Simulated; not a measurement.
# Pb on Zr(0001): the two faces of one slab

A Zr(0001) slab of 4 atomic planes with 0.25 of a monolayer of Pb on its upper face alone (a = 3.230 Å in the plane for the 1 × 1 cell; the run's own cell, to which the k-points belong, is 2 × 2). Each panel weighs the states by their share in the outer region on that side and the vacuum beyond, unfolded onto the zone of the 1 × 1 surface cell. Computed with PBE (a plane-wave cutoff of 420 eV and 6 × 6 × 1 k-points). Zero is the Fermi level.

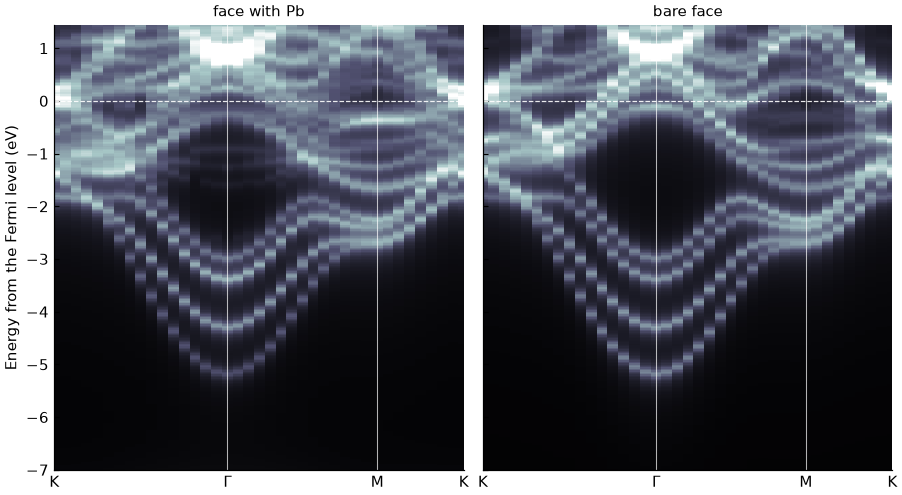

Some levels keep to one side. These, for example, have over 60 % of the weight in the outer layers of one face and under 10 % in those of the other:

| held by | point | energy (eV) | share there (%) | share at the other face (%) |
| --- | --- | --- | --- | --- |
| face with Pb | K | −0.07 | 97 | 1 |
| face with Pb | M | 0.95 | 67 | 9 |
| bare face | K | 0.14 | 99 | 0 |
| bare face | K | −0.74 | 95 | 0 |

The region with Pb holds one atomic plane of Zr and that of the other face two, so Zr's own bands carry less weight in the former. For comparison, half of the levels shown have more than 27 % of their weight in the outer layers with Pb and more than 42 % in those of the other face. In so thin a slab bulk bands appear as separate lines too, which reach both faces. For this picture levels are drawn 160 meV wide (full width at half height); bright means much weight. Each panel has its own colour scale. Spin–orbit coupling is left out. It splits the 6p states of Pb by over 1 eV, so the real states there look different.

Measured cost: 2.2 min on 8 threads of Arm Neoverse V2, shared host (SCF, states at listed k-points and DOS, PBE, Zr16Pb, 17 atoms, k-mesh 6×6×1, cutoff 420 eV).
